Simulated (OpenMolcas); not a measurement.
## Excited-state calculation, with input and output: CaI (part 1 of 3)

System: CaI, multiplicity 2, SMILES [Ca][I].
Method: MC-PDFT (ftBLYP)/ANO-R1, sfX2C (OpenMolcas 26.06).

The geometry comes from this level: PBE0-D4/def2-TZVP.

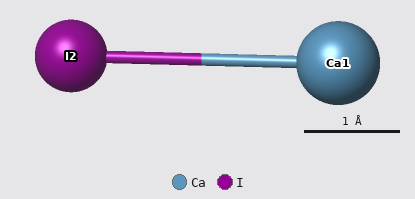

Fig. 1: The structure as given in the input (ball-and-stick view, seen at a tilt; atoms are numbered from 1 in the order of the input). Sticks mark near contacts. Bond lengths as drawn: Ca–I 2.82 Å.

**Input**
```
>>> EXPORT MOLCAS_PRINT=2
&gateway
coord=input.xyz
basis=ANO-R1
group=NoSym
&seward
&rasscf
fileorb=$CurrDir/step2.RasOrb
spin=2
nactel=9 0 0
inactive=32
ras2=9
ciroot=3 3 1
orblisting=Few
orbappear=Compact
&mcpdft
ksdft=FT:BLYP
```

**File input.xyz**
```
2

Ca     0.000000     0.000000     0.051180
I      0.000000     0.000000     2.876020
```

Run on 1 thread of Arm Neoverse V1, 24 GiB of memory available, shared host.

Run as:
```bash
export MOLCAS_MEM=1860
pymolcas step9.input > step9.log
```

**Log**
```
--- Start Module: gateway ---

                                              &GATEWAY

                       available to each process: 1.9 GB of memory, 1 thread

++    Symmetry information:
      ---------------------

                    Character Table for C1

                             E
                    a        1  x, y, xy, Rz, z, xz, Ry, yz, Rx, I
--

++    Basis set information:
      ----------------------

      Basis set label: CA.ANO-R...4S3P1D.

      Electronic valence basis set:
      ------------------
      Associated Effective Charge  20.000000 au
      Associated Actual Charge     20.000000 au
      Nuclear Model: Finite nucleus - Gaussian distribution
        Gaussian exponent, Xi/bohr**(-2):  3.57222E+08

      Shell  nPrim  nBasis  Cartesian Spherical Contaminant
         s      19       4        X
         p      13       3        X
         d       6       1                 X

      Basis set label: I.ANO-R...6S5P3D1F.

      Electronic valence basis set:
      ------------------
      Associated Effective Charge  53.000000 au
      Associated Actual Charge     53.000000 au
      Nuclear Model: Finite nucleus - Gaussian distribution
        Gaussian exponent, Xi/bohr**(-2):  1.84442E+08

      Shell  nPrim  nBasis  Cartesian Spherical Contaminant
         s      23       6        X
         p      18       5        X
         d      12       3                 X
         f       6       1                 X
--

++    Molecular structure info:
      -------------------------

                    ************************************************
                    **** Cartesian Coordinates / bohr, angstrom ****
                    ************************************************

     Center  Label                x              y              z                     x              y              z
        1      CA1              0.000000       0.000000       0.096716              0.000000       0.000000       0.051180
        2      I2               0.000000       0.000000       5.434890              0.000000       0.000000       2.876020
--

            Nuclear Potential Energy            198.56977499 au

--- Stop Module: gateway /rc=_RC_ALL_IS_WELL_ ---

--- Start Module: seward ---

                                              &SEWARD

                       available to each process: 1.9 GB of memory, 1 thread

               SEWARD will generate:
                  Multipole Moment integrals up to order  2
                  Kinetic Energy integrals
                  Nuclear Attraction integrals (finite nuclei - Gaussian type)
                  One-Electron Hamiltonian integrals
                  Velocity integrals
                  Relativistic X2C integrals
                  Orbital angular momentum around (  0.0000   0.0000   4.1565 )
                  Velocity quadrupole around (  0.0000   0.0000   4.1565 )
                  Atomic mean-field integrals
                  Two-Electron Repulsion integrals

                   Integrals are discarded if absolute value <: 1.00E-14
                   Integral cutoff threshold is set to       <: 1.00E-16

            Nuclear Potential Energy            198.56977499 au

      Basis set specifications :
      Symmetry species         a
      Basis functions           61

--- Stop Module: seward /rc=_RC_ALL_IS_WELL_ ---
--- Module seward spent 4 seconds ---

--- Start Module: rasscf ---

                                              &RASSCF

                       available to each process: 1.9 GB of memory, 1 thread

      Header of the ONEINT file:
      --------------------------

      OrdInt status: non-squared

      Cartesian coordinates in angstrom:
      -----------------------------------------------------
      No.  Label        X            Y            Z
      -----------------------------------------------------
       1   CA1        0.00000000   0.00000000   0.05118000
       2   I2         0.00000000   0.00000000   2.87602000
      -----------------------------------------------------
      Nuclear repulsion energy =  198.56977499

++    Wave function specifications:
      -----------------------------

      Number of closed shell electrons          64
      Number of electrons in active shells       9
      Max number of holes in RAS1 space          0
      Max nr of electrons in RAS3 space          0
      Number of inactive orbitals               32
      Number of active orbitals                  9
      Number of secondary orbitals              20
      Spin quantum number                      0.5
      State symmetry                             1
--

++    Orbital specifications:
      -----------------------

      Symmetry species                           1
                                                 a
      Frozen orbitals                            0
      Inactive orbitals                         32
      Active orbitals                            9
      RAS1 orbitals                              0
      RAS2 orbitals                              9
      RAS3 orbitals                              0
      Secondary orbitals                        20
      Deleted orbitals                           0
      Number of basis functions                 61
--

++    CI expansion specifications:
      ----------------------------

      Number of CSFs                          8820
      Number of determinants                 15876
      Number of root(s) required                 3
      Root chosen for geometry opt.              3
      CI roots used                              1     2     3
      weights                                0.333 0.333 0.333
      highest root included in the CI            3
      max. size of the explicit Hamiltonian    200
--

++    Optimization specifications:
      ----------------------------

      RASSCF algorithm: Conventional
      Maximum number of macro iterations       200
      Maximum number of SX iterations          100
      Threshold for RASSCF energy            1.000E-08
      Threshold for max MO rotation          1.000E-01
      Threshold for max BLB element          1.000E-04
      Level shift parameter                  5.000E-01
      Make Quasi-Newton update
--

      The MO-coefficients are taken from the file:
      step2.RasOrb
      Title: RASSCF average (pseudo-natural) orbitals

      Total molecular charge    0.00

      ************************************************************************************************************************
      *                                            Wave function control section                                             *
      ************************************************************************************************************************

                                         RASSCF iterations: Energy and convergence statistics
                                         ----------------------------------------------------

          iter iter root      energy       change     param      element    value   shift minimum  type update hh:mm:ss
 Nr of preliminary CI iterations:   4
      Total energies have been shifted. Add                -7000.00 au
        1   1    5    0  -792.41251874    0.00E+00  -6.22E-04   34  54 1  7.64E-05   0.29   0.00    SX    NO    0:00:00
        2   1    4    0  -792.41251877   -2.92E-08* -2.18E-04   34  54 1  2.64E-05   0.29   0.00    SX    NO    0:00:00
        3   1    4    0  -792.41251878   -5.19E-09  -1.21E-04   34  43 1 -1.11E-05   0.29   0.00    SX    NO    0:00:00
        4   5    5    0  -792.41252053   -1.75E-06* -3.79E-04   34  54 1 -5.78E-05   0.29   0.00    SX    NO    0:00:00
        5   1    4    0  -792.41252054   -1.51E-08* -1.95E-04   34  54 1 -2.03E-05   0.29   1.45    QN   YES    0:00:00
        6   3    4    0  -792.41252055   -5.74E-09  -2.63E-04   29  55 1 -9.79E-06   0.29   1.10    QN   YES    0:00:00
      Convergence after  6 iterations
        7   2    4    0  -792.41252055   -1.34E-09  -2.63E-04   21  55 1 -1.07E-05   0.29   1.10    QN   YES    0:00:00

      ************************************************************************************************************************
                                                      Wave function printout:
                       occupation of active orbitals, and spin coupling of open shells (u,d: Spin up or down)
      ************************************************************************************************************************

      Note: transformation to natural orbitals
      has been made, which may change the order of the CSFs.

      printout of CI-coefficients larger than  0.05 for root  1
      energy=   -7792.472758
      conf/sym  111111111     Coeff  Weight
             1  2222u0000   0.99073 0.98154

      printout of CI-coefficients larger than  0.05 for root  2
      energy=   -7792.382402
      conf/sym  111111111     Coeff  Weight
             3  22u220000   0.05853 0.00343
             7  222200u00  -0.98553 0.97127
            75  2u22u0d00  -0.09172 0.00841

      printout of CI-coefficients larger than  0.05 for root  3
      energy=   -7792.382402
      conf/sym  111111111     Coeff  Weight
             2  222u20000  -0.05853 0.00343
             6  22220u000  -0.98553 0.97127
            74  2u22ud000  -0.09172 0.00841

      Natural orbitals and occupation numbers for root  1
      sym 1:   1.997437   1.984353   1.995566   1.995566   0.998849   0.005971   0.005971   0.006475   0.009812

      Natural orbitals and occupation numbers for root  2
      sym 1:   1.996934   1.970273   1.993560   1.995087   0.031399   0.004439   0.997960   0.007069   0.003280

      Natural orbitals and occupation numbers for root  3
      sym 1:   1.996934   1.970273   1.995087   1.993560   0.031399   0.997960   0.004439   0.007069   0.003280

      ************************************************************************************************************************
      *                                                    Final results                                                     *
      ************************************************************************************************************************

++    Final optimization conditions:
      ------------------------------

      Average CI energy                           -7792.41252055
      RASSCF energy for state  3                  -7792.38240173
      Super-CI energy                                -0.00000000
      RASSCF energy change                            0.00000000
      Max change in MO coefficients              -2.300E-04
      Max non-diagonal density matrix element    -2.632E-04
      Maximum BLB matrix element                 -1.071E-05
      (orbital pair  21,  55 in symmetry   1)
      Norm of electronic gradient            2.691E-02
--

      Final state energy(ies):
      ------------------------

::    RASSCF root number  1 Total energy:  -7792.47275820
::    RASSCF root number  2 Total energy:  -7792.38240173
::    RASSCF root number  3 Total energy:  -7792.38240173

++    Molecular orbitals:
      -------------------

      Pseudonatural active orbitals and approximate occupation numbers

      MOLECULAR ORBITALS FOR SYMMETRY SPECIES 1: a

      INDEX  ENERGY  OCCUPATION COEFFICIENTS ...
          1-1224.8752    2.0000
                19 I2     1s     ( 0.9875)  20 I2     2s     (-0.1569)
          2 -192.8341    2.0000
                19 I2     1s     ( 0.1568)  20 I2     2s     ( 0.9722)  21 I2     3s     (-0.1736)
          3 -172.9337    2.0000
                35 I2     2pz    ( 0.9999)
          4 -172.9337    2.0000
                25 I2     2px    ( 0.8242)  30 I2     2py    ( 0.5661)
          5 -172.9337    2.0000
                25 I2     2px    (-0.5661)  30 I2     2py    ( 0.8242)
          6 -150.1669    2.0000
                 1 CA1    1s     ( 0.9991)
          7  -40.4231    2.0000
                20 I2     2s     ( 0.1737)  21 I2     3s     ( 0.9827)
          8  -33.8020    2.0000
                36 I2     3pz    ( 0.9997)
          9  -33.8010    2.0000
                26 I2     3px    ( 0.8264)  31 I2     3py    ( 0.5625)
         10  -33.8010    2.0000
                26 I2     3px    (-0.5625)  31 I2     3py    ( 0.8264)
         11  -23.8434    2.0000
                46 I2     3d0    ( 1.0000)
         12  -23.8432    2.0000
                43 I2     3d1-   ( 0.5623)  49 I2     3d1+   ( 0.8269)
         13  -23.8432    2.0000
                43 I2     3d1-   ( 0.8269)  49 I2     3d1+   (-0.5623)
         14  -23.8425    2.0000
                40 I2     3d2-   ( 0.9203)  52 I2     3d2+   ( 0.3913)
         15  -23.8425    2.0000
                40 I2     3d2-   (-0.3913)  52 I2     3d2+   ( 0.9203)
         16  -17.0186    2.0000
                 2 CA1    2s     ( 0.9898)   3 CA1    3s     ( 0.1367)
         17  -13.6940    2.0000
                11 CA1    2pz    (-1.0000)
         18  -13.6936    2.0000
                 5 CA1    2px    ( 0.5451)   8 CA1    2py    (-0.8384)
         19  -13.6936    2.0000
                 5 CA1    2px    (-0.8384)   8 CA1    2py    (-0.5451)
         20   -7.6702    2.0000
                22 I2     4s     (-0.9980)
         21   -5.4994    2.0000
                37 I2     4pz    (-0.9997)
         22   -5.4949    2.0000
                27 I2     4px    ( 0.8269)  32 I2     4py    ( 0.5621)
         23   -5.4949    2.0000
                27 I2     4px    ( 0.5621)  32 I2     4py    (-0.8269)
         24   -2.3200    2.0000
                 2 CA1    2s     ( 0.1370)   3 CA1    3s     (-0.9902)
         25   -2.2170    2.0000
                44 I2     4d1-   ( 0.5624)  50 I2     4d1+   ( 0.8269)
         26   -2.2170    2.0000
                44 I2     4d1-   ( 0.8269)  50 I2     4d1+   (-0.5624)
         27   -2.2119    2.0000
                41 I2     4d2-   (-0.3868)  53 I2     4d2+   ( 0.9221)
         28   -2.2119    2.0000
                41 I2     4d2-   (-0.9221)  53 I2     4d2+   (-0.3868)
         29   -2.0483    2.0000
                23 I2     5s     (-0.3446)  47 I2     4d0    ( 0.9376)
         30   -1.4032    2.0000
                12 CA1    3pz    (-0.9955)
         31   -1.4009    2.0000
                 6 CA1    3px    ( 0.5640)   9 CA1    3py    (-0.8258)
         32   -1.4009    2.0000
                 6 CA1    3px    ( 0.8258)   9 CA1    3py    ( 0.5640)
         33   -0.9972    1.9971
                23 I2     5s     (-0.9293)  47 I2     4d0    (-0.3472)
         34   -0.3633    1.9740
                 4 CA1    4s     (-0.2919)  13 CA1    4pz    (-0.1054)  23 I2     5s     ( 0.1118)  38 I2     5pz    ( 0.8770)

         35   -0.3343    1.9947
                28 I2     5px    ( 0.8003)  33 I2     5py    ( 0.5438)
         36   -0.3343    1.9947
                28 I2     5px    (-0.5438)  33 I2     5py    ( 0.8003)
         37   -0.0715    0.3504
                 4 CA1    4s     ( 0.8732)  13 CA1    4pz    (-0.4425)  38 I2     5pz    ( 0.3111)
         38    0.0109    0.3362
                 7 CA1    4px    ( 0.5824)  10 CA1    4py    (-0.8508)  28 I2     5px    (-0.1901)  33 I2     5py    ( 0.2777)
```

Run time: the OpenMolcas run behind this (2 atoms in its input) took 9.6 s (wall time) on one thread of Arm Neoverse V1. The machine was shared with other jobs, which can slow a run.
